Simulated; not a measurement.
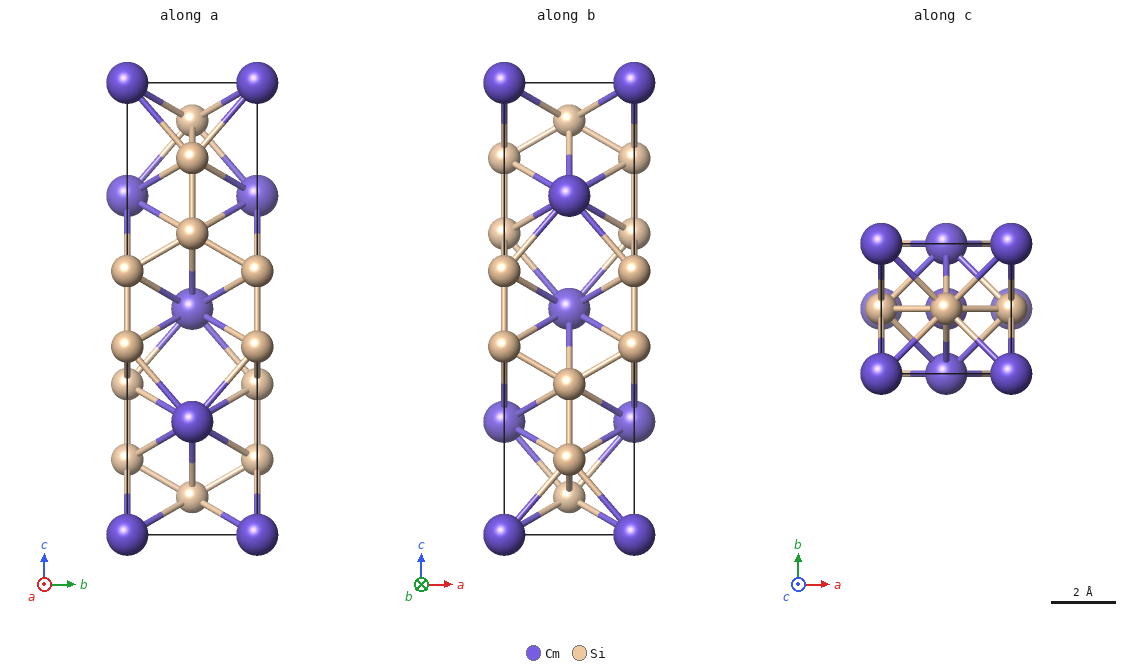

We look at a ball-and-stick model of the crystal along the a axis, along the b axis and along the c axis. Lines trace the edges of the conventional unit cell.

The cell is given by a = 4.075 Å, b = 4.075 Å, c = 14.170 Å, α = 90.00°, β = 90.00°, γ = 90.00°.

Bonds shown: Cm–Si up to 3.64 Å, Si–Si up to 2.58 Å (cut-off distances).

The composition is CmSi2.

**Give the crystal system and centring.**

Body-centred tetragonal.

**Which space group does it belong to?**

I4_1/amd (No. 141), with Cm on 4a and Si on 8e.

**What lies around Cm?**

Twelve Si at about 3.1 Å.

**How do the bonded atoms link up through the crystal?**

The bonds build a three-dimensional framework.

The structure was taken from a structure type known for this compound. Earlier steps of the study may have refined or changed the cell and positions. It went into a calculation with the program.

At this level of theory the cell isn't at rest (stretched, at -5 GPa), so its distances can differ from those at equilibrium, the more so the softer the solid.

Time and hardware: a run of the PBEsol single point behind this (6 atoms in its input) took 9.4 s on 4 threads of Arm Neoverse V1, with a peak memory of 0.6 GiB. The host was shared, so the time is rough. The program was a development build.
